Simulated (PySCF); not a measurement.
## Electronic structure of C6H15InN2 (InMe2(amdMe)) in real space

Input

```
{"job": {"kind": "uv", "xc": "PBE0", "basis": "def2-SVPD", "ip": false, "nstates": 10}, "charge": 0, "multiplicity": 1}
In     1.295219     0.006892     0.846478
C      1.028193    -0.007280     2.993758
H     -0.042824     0.053208     3.234216
H      1.544364     0.845722     3.459257
H      1.436031    -0.931260     3.430796
C      3.100905     0.037519    -0.346654
H      2.840452    -0.005360    -1.413920
H      3.748859    -0.818457    -0.105696
H      3.672650     0.959264    -0.160397
N     -0.367346     1.107792    -0.182382
C     -0.849831     2.417074    -0.500075
C     -0.962139    -0.009212    -0.578242
C     -2.211303    -0.013947    -1.410052
N     -0.343370    -1.119031    -0.199703
C     -0.796404    -2.432600    -0.543450
H     -0.925840     2.603700    -1.588881
H     -0.156429     3.170048    -0.098415
H     -1.843141     2.636989    -0.060944
H     -1.946203     0.019340    -2.479523
H     -2.837668     0.861702    -1.195228
H     -2.803094    -0.922815    -1.241237
H     -0.099377    -3.178213    -0.134452
H     -0.844113    -2.607330    -1.635768
H     -1.795250    -2.674248    -0.129518
```

Command:

```sh
OMP_NUM_THREADS=1 python probes_run.py task.json out
```

Geometry: PBE0-D3(BJ)/def2-SVP; core potentials replace the inner electrons of In.

All numbers below come from PBE0/def2-SVPD, SCF density, gas phase, scalar-relativistic core potentials on the heavy atoms (PySCF).

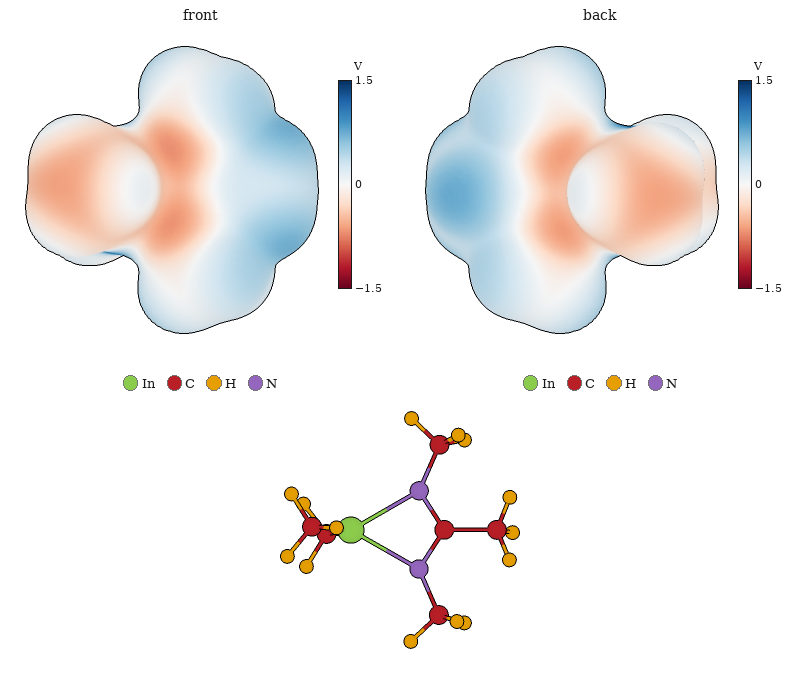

Figure 1. The electrostatic potential painted on the density surface at 0.001 e/bohr³, seen from the front and from behind; red is negative and blue positive. The bare structure is drawn below in the same view.

Where is the surface potential most negative and most positive?

The most negative region (about −0.6 V) lies over N10 and N14, the most positive (about +1.0 V) over In1.

How polar is the molecule by this calculation?

Its dipole moment is 2.04 D.

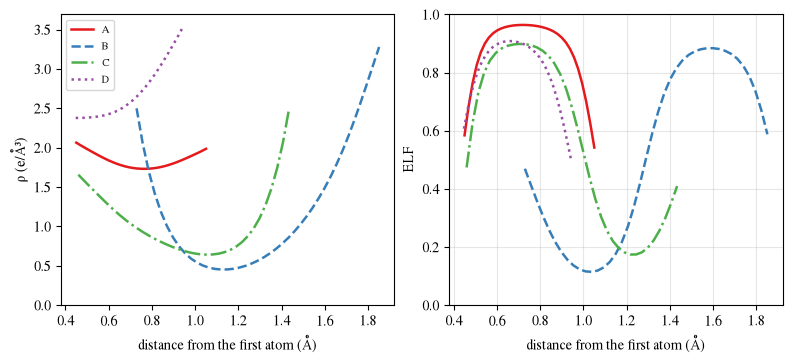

Figure 2. Electron density and ELF along straight lines between neighbouring atoms. The curves leave out the atomic cores.

Which curve belongs to which contact (C–C, C–In, C–N and In–N)? The first atom named is at distance zero.

Curve A: C–C (1.50 Å): ρ is about 1.7 e/Å³ halfway; the ELF peaks at about 0.95 between the atoms: a shared electron pair. Curve B: In–N (2.24 Å): the density is about 0.45 e/Å³ at the midpoint; the ELF peaks at about 0.90 in the valence shell of N, 0.6 Å from its nucleus, and drops to about 0.10 between the two atoms. Curve C: C–In (2.16 Å): ρ at the midpoint is about 0.64 e/Å³; the ELF peaks at about 0.90 in the valence shell of C, 0.7 Å from its nucleus, and drops to about 0.15 between the two atoms. Curve D: C–N (1.33 Å): the density is about 2.5 e/Å³ at the midpoint; the ELF peaks at about 0.90 between the atoms: a covalent bond.

Timing: the TDDFT PBE0/def2-SVPD run behind this (24 atoms in its input) took 2.9 min (wall time) on one thread of Arm Neoverse V1, with a peak memory of 1.5 GiB. The host was shared with other jobs.
